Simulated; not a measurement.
# Al(111) / 5.5 Å vacuum / Os(0001) under bias, part 2 of 2

Do two unlike metals across vacuum rectify? Test case: Al(111) / 5.5 Å vacuum / Os(0001).

unnamed code; plane-wave DFT, PBE, PAW files; density and current solved under bias between two reservoirs (Landauer), atoms on ideal sites; PAW set soft_1.

So far. Step 2 (Under bias): The biased cycles converged, and the potential of a lead differs from one period to the next by at most 41 meV, within some hundredths of an eV as wanted.

### Step 4. The same junction, with changed settings

The run is repeated with changed settings as a check of sensitivity.

This step: plane-wave DFT, PBE, PAW files; density and current solved under bias between two reservoirs (Landauer), atoms on ideal sites; changed: output.current_voltage.kmesh = [14, 14]; PAW set soft_1.

input.yaml

```yaml
crystal:
  lattice:
    - [2.862347037, 0.0, 0.0]
    - [-1.4311735185, 2.4788652485, 0.0]
    - [0.0, 0.0, 66.518673565]
  atoms:
    - { symbol: Al, position: [0.0, 0.0, 0.1052336077] }
    - { symbol: Al, position: [0.3333333333, 0.6666666667, 0.1403680511] }
    - { symbol: Al, position: [0.6666666667, 0.3333333333, 0.1755024945] }
    - { symbol: Al, position: [0.0, 0.0, 0.2106369378] }
    - { symbol: Al, position: [0.3333333333, 0.6666666667, 0.2457713812] }
    - { symbol: Al, position: [0.6666666667, 0.3333333333, 0.2809058246] }
    - { symbol: Al, position: [0.0, 0.0, 0.3160402679] }
    - { symbol: Al, position: [0.3333333333, 0.6666666667, 0.3511747113] }
    - { symbol: Al, position: [0.6666666667, 0.3333333333, 0.3863091547] }
    - { symbol: Al, position: [0.0, 0.0, 0.421443598] }
    - { symbol: Al, position: [0.3333333333, 0.6666666667, 0.4565780414] }
    - { symbol: Os, position: [0.3333333333, 0.6666666667, 0.5392615903] }
    - { symbol: Os, position: [0.6666666667, 0.3333333333, 0.5688869905] }
    - { symbol: Os, position: [0.3333333333, 0.6666666667, 0.5985123906] }
    - { symbol: Os, position: [0.6666666667, 0.3333333333, 0.6281377908] }
    - { symbol: Os, position: [0.3333333333, 0.6666666667, 0.657763191] }
    - { symbol: Os, position: [0.6666666667, 0.3333333333, 0.6873885911] }
    - { symbol: Os, position: [0.3333333333, 0.6666666667, 0.7170139913] }
    - { symbol: Os, position: [0.6666666667, 0.3333333333, 0.7466393915] }
    - { symbol: Os, position: [0.3333333333, 0.6666666667, 0.7762647916] }
    - { symbol: Os, position: [0.6666666667, 0.3333333333, 0.8058901918] }
    - { symbol: Os, position: [0.3333333333, 0.6666666667, 0.835515592] }
    - { symbol: Os, position: [0.6666666667, 0.3333333333, 0.8651409921] }
    - { symbol: Os, position: [0.3333333333, 0.6666666667, 0.8947663923] }
kpoints:
  mp_grid: { grid: [8, 8, 1] }
hamiltonian:
  xc: pbe
  pseudopotentials: { kind: paw, paw: { folder: soft_1 } }
scf:
  occupations: { method: fermi_dirac, width: 0.1 }
  max_iter: 80
output:
  current_voltage:
    leads: [[4, 5], [16, 18]]
    bias: [0.3, -0.3, 0.6, -0.6]
    kmesh: [14, 14]
    de: 0.036
    electrode_ends: [10, 11]
  write_potential: true
  write_density: true
  volumetric_format: npy
```

Launch:

```console
$ dft run input.yaml --threads 4 --pin off --max-ram 15360MiB --backend cpu --events-out ev --progress --plain --runs-dir out
```

Numbers of over 12 decimals in the logs are rounded to 6 here.

What it wrote:

```text
[...]
Crystal: 24 atoms, lattice volume = 471.975 Å³
Basis set: ecut = 420 eV, 9235 PW (Γ)
Bands: 145, of which v1, the nominal top of the filled ones, is band 121 counted from 1 (120 counted from 0)
Symmetry: 6 space group operations
[...]
k-points: 10 of 64 (time reversal used)
[...]
SCF iter   1: F=—  HF=-153926.011504 eV  |F-HF|=—  |Δ(HF+E_count)|=         —  Δρ=4.18e-2  dr2=5.38e1  ethr=3.10e-3  ⟨swp⟩=8.7  Hψ=6328  notcnv=0
[...]
SCF iter  12: F=-153922.657729 eV  HF=-153922.657729 eV  |F-HF|=1.85e-8  |Δ(HF+E_count)|=   3.73e-8  Δρ=1.31e-6  dr2=2.27e-8  ethr=4.15e-11  ⟨swp⟩=5.3  Hψ=3626  notcnv=0
SCF 1 converged in 12 iterations: F = -153922.657729 eV  dr2 = 2.27e-8
[...]
bias +0 V, iteration  1: dr2 2.83e-1 eV, mean Fermi level 12.0661 eV
bias +0 V, iteration  2: dr2 2.48e-3 eV, mean Fermi level 12.0692 eV
bias +0 V, iteration  3: dr2 3.50e-4 eV, mean Fermi level 12.0677 eV
bias +0 V, iteration  4: dr2 4.84e-5 eV, mean Fermi level 12.0681 eV
bias +0 V, iteration  5: dr2 9.62e-6 eV, mean Fermi level 12.0681 eV
bias +0 V, iteration  6: dr2 1.14e-6 eV, mean Fermi level 12.0681 eV
bias +0 V, iteration  7: dr2 7.28e-8 eV, mean Fermi level 12.0681 eV
bias +0.3 V, iteration  1: dr2 6.99e1 eV, mean Fermi level 12.1241 eV
bias +0.3 V, iteration  2: dr2 1.37e1 eV, mean Fermi level 12.0934 eV
bias +0.3 V, iteration  3: dr2 4.95e-2 eV, mean Fermi level 12.0698 eV
bias +0.3 V, iteration  4: dr2 9.60e-4 eV, mean Fermi level 12.0685 eV
bias +0.3 V, iteration  5: dr2 4.85e-5 eV, mean Fermi level 12.0687 eV
bias +0.3 V, iteration  6: dr2 5.31e-6 eV, mean Fermi level 12.0687 eV
bias +0.3 V, iteration  7: dr2 7.25e-7 eV, mean Fermi level 12.0687 eV
bias +0.3 V, iteration  8: dr2 8.14e-8 eV, mean Fermi level 12.0687 eV
bias -0.3 V, iteration  1: dr2 9.59e-3 eV, mean Fermi level 12.0675 eV
bias -0.3 V, iteration  2: dr2 4.39e-4 eV, mean Fermi level 12.0681 eV
bias -0.3 V, iteration  3: dr2 1.01e-5 eV, mean Fermi level 12.0682 eV
bias -0.3 V, iteration  4: dr2 1.99e-6 eV, mean Fermi level 12.0683 eV
bias -0.3 V, iteration  5: dr2 3.51e-7 eV, mean Fermi level 12.0682 eV
bias -0.3 V, iteration  6: dr2 4.47e-8 eV, mean Fermi level 12.0682 eV
bias +0.6 V, iteration  1: dr2 1.06e-1 eV, mean Fermi level 12.0695 eV
bias +0.6 V, iteration  2: dr2 1.25e-2 eV, mean Fermi level 12.0697 eV
bias +0.6 V, iteration  3: dr2 8.40e-4 eV, mean Fermi level 12.0703 eV
bias +0.6 V, iteration  4: dr2 2.79e-5 eV, mean Fermi level 12.0704 eV
bias +0.6 V, iteration  5: dr2 7.95e-6 eV, mean Fermi level 12.0703 eV
bias +0.6 V, iteration  6: dr2 3.02e-7 eV, mean Fermi level 12.0703 eV
bias +0.6 V, iteration  7: dr2 4.56e-8 eV, mean Fermi level 12.0703 eV
bias -0.6 V, iteration  1: dr2 1.09e-1 eV, mean Fermi level 12.0678 eV
bias -0.6 V, iteration  2: dr2 3.16e-3 eV, mean Fermi level 12.0691 eV
bias -0.6 V, iteration  3: dr2 2.42e-4 eV, mean Fermi level 12.0694 eV
bias -0.6 V, iteration  4: dr2 2.35e-5 eV, mean Fermi level 12.0696 eV
bias -0.6 V, iteration  5: dr2 5.11e-6 eV, mean Fermi level 12.0695 eV
bias -0.6 V, iteration  6: dr2 1.61e-6 eV, mean Fermi level 12.0695 eV
bias -0.6 V, iteration  7: dr2 6.36e-7 eV, mean Fermi level 12.0695 eV
bias -0.6 V, iteration  8: dr2 5.09e-8 eV, mean Fermi level 12.0696 eV
transmission: 89 of 888 steps passed
transmission: 178 of 888 steps passed
[...]
transmission: 912 of 912 steps passed
[...]
SCF converged after 12 iterations
Free energy (F): -153922.657729 eV
[...]
Internal energy: -153922.185284 eV  (E = F + TS)
E sigma→0 (E₀):  -153922.421506 eV
Entropy (-TS):   -0.472445 eV (-19.685 meV/atom)
Fermi energy:    12.058909 eV
[...]
--- Band table (eV; the first three rows and the last of 10) ---
  k-point 0: bands = [... 117 lower, 10.6667, 10.7541, 10.7729, 10.7729, 11.3793, 11.3793, 11.6181, 11.7954, ... 20 higher]
  k-point 1: bands = [... 117 lower, 10.8332, 10.8628, 11.1536, 11.2570, 11.3268, 11.3493, 11.4876, 11.6002, ... 20 higher]
  k-point 2: bands = [... 117 lower, 11.1499, 11.3519, 11.5606, 11.8239, 11.8667, 12.0217, 12.0223, 12.1536, ... 20 higher]
  k-point 9: bands = [... 117 lower, 11.4397, 11.5303, 11.7426, 11.7705, 11.8403, 12.2025, 12.4924, 12.7750, ... 20 higher]
--- Current–voltage curve ---
[...]
electrodes : end at 30.37 and 35.87 Å
  density    : 182 bands, filled at a thermal energy of 1.000e-1 eV; current at 300 K
[...]
-0.3    -1.2502e-6          -7.0596e-7           -1.2134e-6      5.3834e-10     -0.287          -3.96e-3           39.2   6
[...]
-0.6    -2.4854e-6          -1.5014e-6           -2.5018e-6      9.2357e-10     -0.576          -7.96e-3           35.9   8
  At 0 V the conductance is 3.6855e-6 S, 5.1943e13 S/m².
```

It took 8.3 min on 4 threads of Arm Neoverse V1, shared host; peak memory 2.2 GiB.

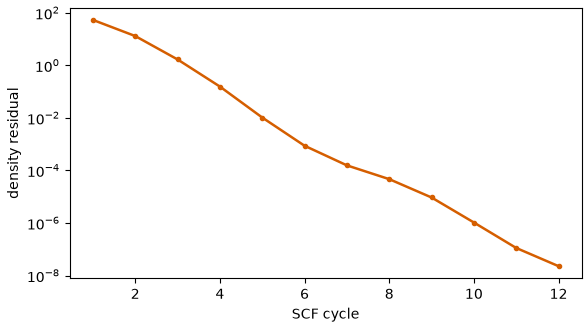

Residual by cycle in this run.

The run finished with changed settings (output.current_voltage.kmesh = [14, 14]); it serves as a test.

Side by side:

```
                                      quantity   this run  sound run  difference
                     conductance at 0 V (S/m²)   5.194e13   5.920e13     -7.3e12
              conductance at 0 V per cell (G₀)   0.047567   0.054214    -0.00665
                          current at 0.3 V (A)   1.088e-6   9.728e-7      1.1e-7
                         current at -0.3 V (A)  -1.250e-6  -1.391e-6      1.4e-7
                          current at 0.6 V (A)   1.965e-6   1.875e-6      9.0e-8
                         current at -0.6 V (A)  -2.485e-6  -2.721e-6      2.4e-7
I/V at the lowest positive bias, per cell (G₀)   0.046795   0.041850     0.00495
```

One result that differs is the conductance at 0 V, 5.2e13 S/m² against 5.9e13 S/m².

### Step 5. Summary of results

| Quantity | Value |
| --- | --- |
| conductance at 0 V | 5.9e13 S/m² |
| current density at -0.6 V | -3.84e13 A/m² |
| current density at -0.3 V | -1.96e13 A/m² |
| current density at 0.3 V | 1.37e13 A/m² |
| current density at 0.6 V | 2.64e13 A/m² |
| voltage drop at 0.6 V | 0.583 V |

In words: The junction passes 2.6e13 A/m² at 0.6 V and has a conductance of 5.9e13 S/m² at 0 V. With 0.054 G0 per surface cell the junction lies between tunnelling and contact. 97.2 % of the bias falls between the cuts in the two leads at 0.6 V, the rest at the reservoirs. From 0.3 to 0.6 V in size, I/V changes by a factor of 0.96 on the positive branch (near linear) and 0.98 on the negative one (near linear). The conductance at 0 V is 1.3 times I/V at 0.3 V: the 0 V transmission averaged over ±0.15 eV is 0.050; the step from there to 0.042 is the change of the transmission under bias. At ±0.6 V the current is 1.5 times larger when the upper lead has the higher Fermi level, and the half mesh gives the same sense (1.9). On every other k-point the current differs by up to 25 % (at 0.6 V), so the mesh isn't converged. Spin-orbit coupling is left out, which matters for Os. Os(0001) is stretched by 4.7 % in plane to fit Al(111), at its own atomic volume.

[Logs are printed without paths, hosts, clocks, repeated set-up lines and the standing remarks that a program may print on its own settings, such as how far it seeks lower states.]

[Hosts, paths, dates, database ids (printed as entryN), source tags and the programs' standing remarks are cut or masked in the printed files.]
